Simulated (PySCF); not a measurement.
**NMR shielding calculation of C₅H₁₁Cl**

The run: NMR shielding calculation of C₅H₁₁Cl. Method and program: GIAO wB97X-D/pcSseg-1 NMR shielding, non-relativistic, IEF-PCM chloroform (PySCF 2.14.0).

The geometry comes from this level: PBE0-D3(BJ)/def2-SVP. Figures and captions count atoms from 1; the log counts them from 0 in places.

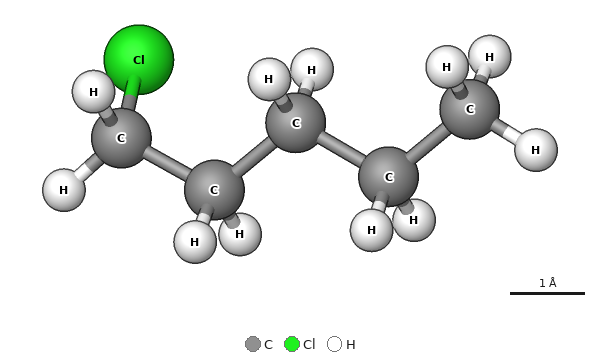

*The input geometry (ball-and-stick view, seen at a tilt).*

Bond lengths as drawn: C–C 1.51 to 1.52 Å, C–Cl 1.79 Å and C–H 1.10 to 1.11 Å.

Results in brief

```tsv
quantity	value
outcome	converged
total energy	−657.258651 hartree
HOMO	−10.27 eV
LUMO	2.91 eV
dipole moment	2.69 D
isotropic shielding, C	132.4 to 168.4 ppm
isotropic shielding, Cl	891.5 ppm
isotropic shielding, H	27.6 to 30.5 ppm
hardware	1 CPU thread, shared host
wall time	30 s
peak memory	1 GiB
```

Input
```
{"job": {"xc": "wB97X-D", "basis": "pcSseg-1", "solvent": "chloroform", "kind": "nmr", "pop": true}, "charge": 0, "multiplicity": 1}
C      2.485449     0.456704     0.450047
C      1.341765    -0.093449    -0.386639
C     -0.021196     0.090248     0.265236
C     -1.169291    -0.452180    -0.571721
C     -2.537789    -0.276311     0.050083
Cl    -2.982829     1.452700     0.233535
H      2.538270    -0.041594     1.431457
H      3.457415     0.316611    -0.046625
H      2.358601     1.535086     0.636922
H      1.336751     0.397330    -1.376281
H      1.510314    -1.166663    -0.587059
H     -0.025753    -0.403051     1.254899
H     -0.197789     1.161609     0.460701
H     -1.166445     0.022208    -1.567674
H     -1.027079    -1.534793    -0.744607
H     -2.585043    -0.718790     1.055709
H     -3.322349    -0.733635    -0.567891
```

The first line tells a small driver script what to run in PySCF; the rest is the geometry in Å.

Launched with:
```bash
OMP_NUM_THREADS=1 python <driver script> task.json out
```

Log
```
coarse grid: 13880 points
cycle   1  E = -657.1853160259  dE =  5.350e-01  |g| = 3.099e-01  |ddm| = 3.358e+00
cycle   2  E = -657.2007195139  dE = -1.540e-02  |g| = 2.458e-01  |ddm| = 5.166e-01
cycle   3  E = -657.2144060399  dE = -1.369e-02  |g| = 2.714e-02  |ddm| = 1.998e-01
cycle   4  E = -657.2146128742  dE = -2.068e-04  |g| = 1.107e-02  |ddm| = 3.823e-02
cycle   5  E = -657.2146439370  dE = -3.106e-05  |g| = 2.345e-03  |ddm| = 1.261e-02
cycle   6  E = -657.2146457969  dE = -1.860e-06  |g| = 6.542e-04  |ddm| = 4.194e-03
final grid: 126880 points
cycle   7  E = -657.2586440664  dE = -2.177e-04  |g| = 4.692e-03  |ddm| = 4.184e-02
cycle   8  E = -657.2586486858  dE = -4.619e-06  |g| = 3.259e-03  |ddm| = 9.986e-03
cycle   9  E = -657.2586509197  dE = -2.234e-06  |g| = 4.440e-04  |ddm| = 3.077e-03
cycle  10  E = -657.2586509896  dE = -6.992e-08  |g| = 1.934e-04  |ddm| = 1.061e-03
cycle  11  E = -657.2586509997  dE = -1.016e-08  |g| = 4.729e-05  |ddm| = 2.583e-04
cycle  12  E = -657.2586510006  dE = -8.126e-10  |g| = 1.276e-05  |ddm| = 1.030e-04
```

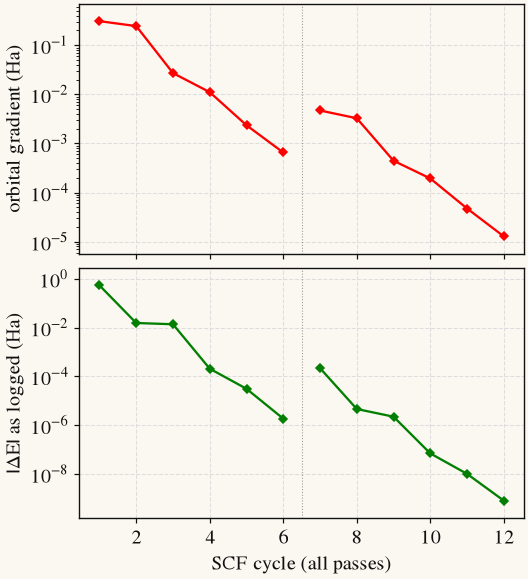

*Convergence of the self-consistent field: orbital gradient and size of the energy change against the SCF cycle. The dotted line marks the change from a coarse to the final integration grid.*

The first 6 cycles use a coarse grid, the final grid takes over at cycle 7, and the field converges after 12 cycles in all.

```
converged SCF energy = -657.2586510006

GIAO shielding tensors (ppm)
atom      isotropic    diamagn.    paramagn.     s11        s22        s33       span
  0 C      168.417     244.757     -76.340    156.959    162.240    186.052     29.093
  1 C      159.282     246.675     -87.392    147.705    157.303    172.838     25.133
  2 C      153.471     249.847     -96.376    132.384    155.056    172.973     40.590
  3 C      149.496     246.768     -97.272    137.749    146.499    164.239     26.491
  4 C      132.384     244.952    -112.568    100.450    134.759    161.944     61.494
  5 Cl     891.500    1146.542    -255.042    724.390    859.367   1090.744    366.354
  6 H       30.443      28.878       1.565     26.308     28.624     36.397     10.089
  7 H       30.173      27.014       3.159     25.554     27.326     37.640     12.086
  8 H       30.408      28.856       1.551     26.172     28.919     36.132      9.959
  9 H       30.258      31.349      -1.091     25.233     30.304     35.236     10.002
 10 H       30.196      31.375      -1.179     25.129     30.151     35.307     10.178
 11 H       30.509      33.042      -2.533     25.781     31.110     34.636      8.855
 12 H       29.809      32.324      -2.515     23.952     31.281     34.195     10.242
 13 H       29.956      30.893      -0.938     25.388     30.283     34.196      8.809
 14 H       29.800      31.059      -1.259     24.606     29.384     35.408     10.802
 15 H       27.930      28.427      -0.497     22.461     27.387     33.941     11.480
 16 H       27.598      27.141       0.457     21.108     27.334     34.351     13.242
```

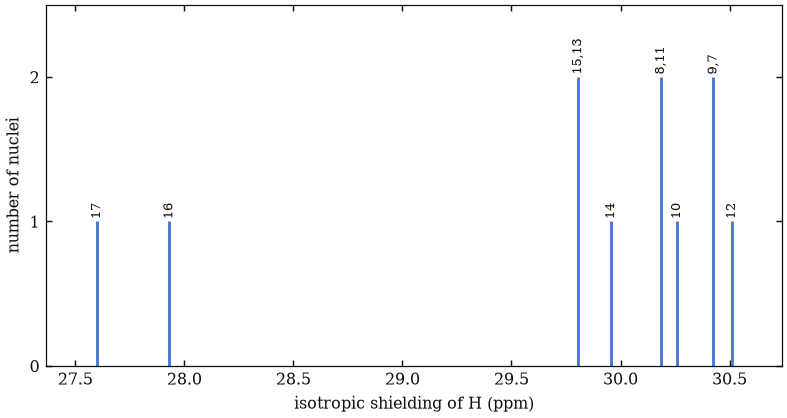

*Isotropic shieldings of the hydrogen nuclei in this fixed geometry, labelled by atom number; shielding grows to the right, so chemical shift grows to the left.*

The least shielded is H17 (27.6 ppm), the most shielded H12 (30.5 ppm).

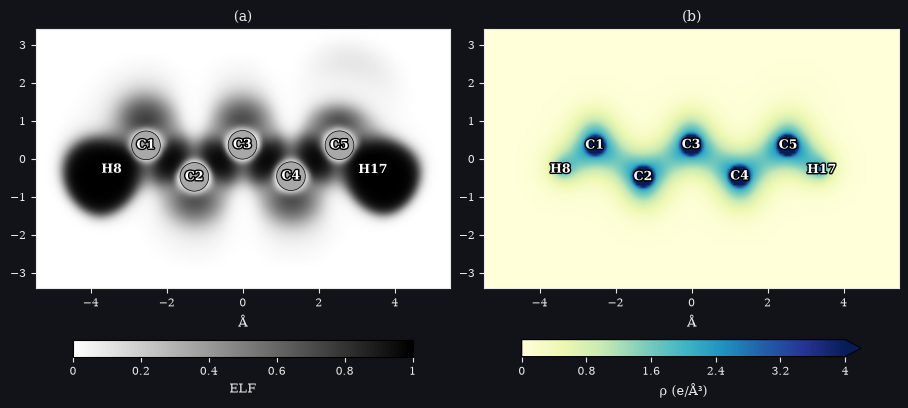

*(a) electron localisation function; (b) electron density on the plane of atoms C4, C5 and H17. Grey discs, where drawn, cover atomic cores.*

The section cuts through C and H sites. C–H (1.10 Å): ρ at the midpoint is about 2 e/Å³; the ELF climbs to about 1 towards the hydrogen, as it does in any bond to H; a covalent bond by its length.

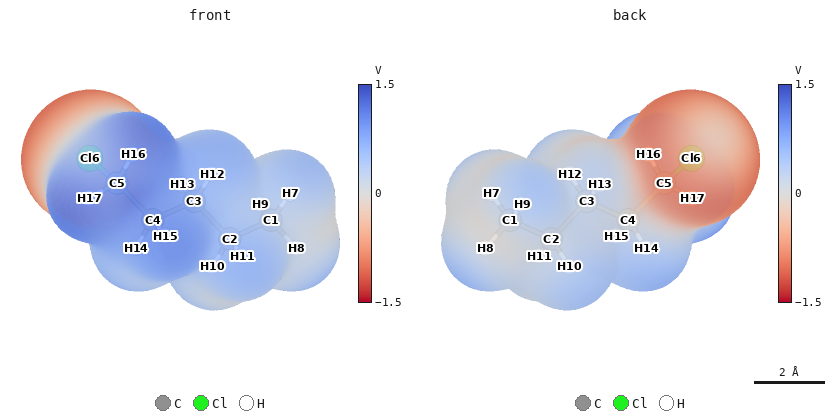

*The molecular electrostatic potential painted on the density surface at 0.002 e/bohr³, seen at a tilt and from behind; red is negative and blue positive.*

A positive charge is drawn to the negative regions and a negative charge to the positive ones.

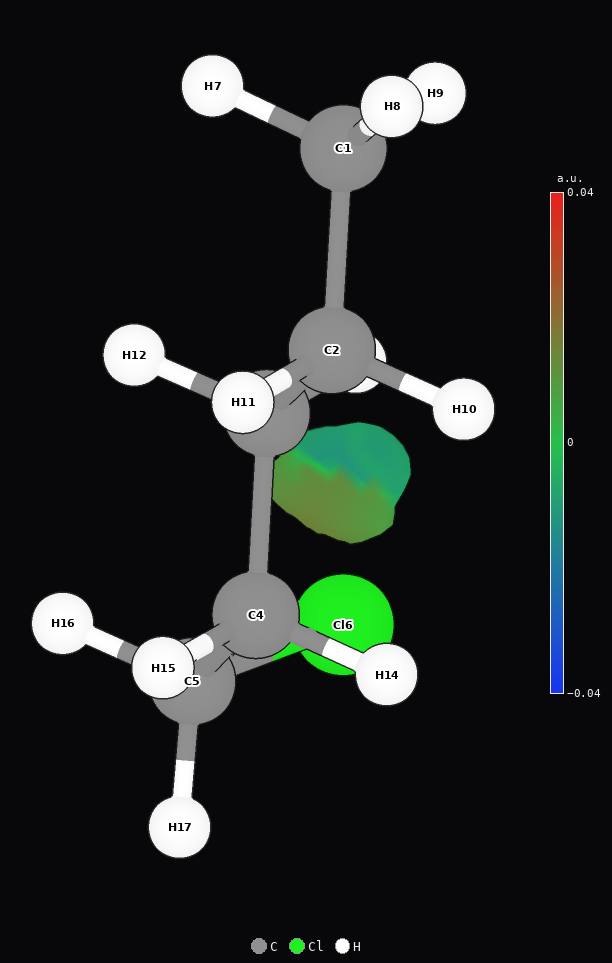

*Non-covalent interaction (NCI) plot: the surface where the reduced density gradient is 0.6, for densities under 0.05 a.u., coloured by sign(λ₂)ρ; seen at an oblique angle.*

Hardware: one thread of Arm Neoverse V1. The machine was shared with other jobs.
